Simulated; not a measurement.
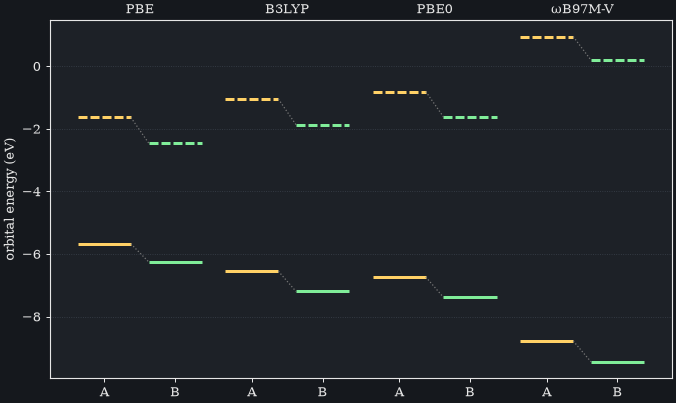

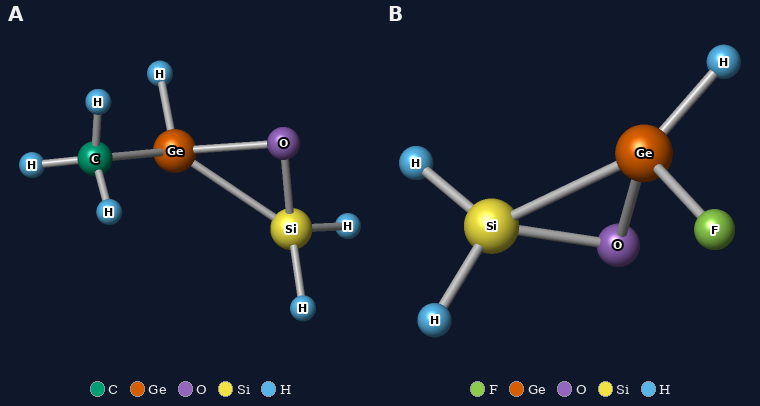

One change: A, CH₆GeOSi (SMILES [CH3][Ge@H]1[O][SiH2]1), becomes B, GeSiH₃OF (SMILES [F][Ge@H]1[O][SiH2]1). CH₃ on Ge is replaced by F. HOMO (solid) and LUMO (dashed) computed in def2-TZVPP at PBE0-D4/def2-TZVP geometries, both minima by their frequencies, gas phase. Empty levels above zero depend strongly on the basis.

**What does the change do to HOMO and LUMO?**

PBE: the HOMO falls by 0.57 eV, the LUMO falls by 0.81 eV, and the separation goes from 4.04 to 3.80 eV. B3LYP: the HOMO falls by 0.65 eV, the LUMO falls by 0.82 eV, and the separation goes from 5.50 to 5.33 eV. PBE0: the HOMO falls by 0.65 eV, the LUMO falls by 0.81 eV, and the separation goes from 5.92 to 5.76 eV. ωB97M-V: the HOMO falls by 0.66 eV, the LUMO falls by 0.75 eV, and the separation goes from 9.72 to 9.64 eV.

**Do the functionals agree on the effect?**

They agree on the direction for both levels; the HOMO shift lies between −0.66 and −0.57 eV and the LUMO shift between −0.82 and −0.75 eV, while the separations themselves differ by up to 5.8 eV between functionals.
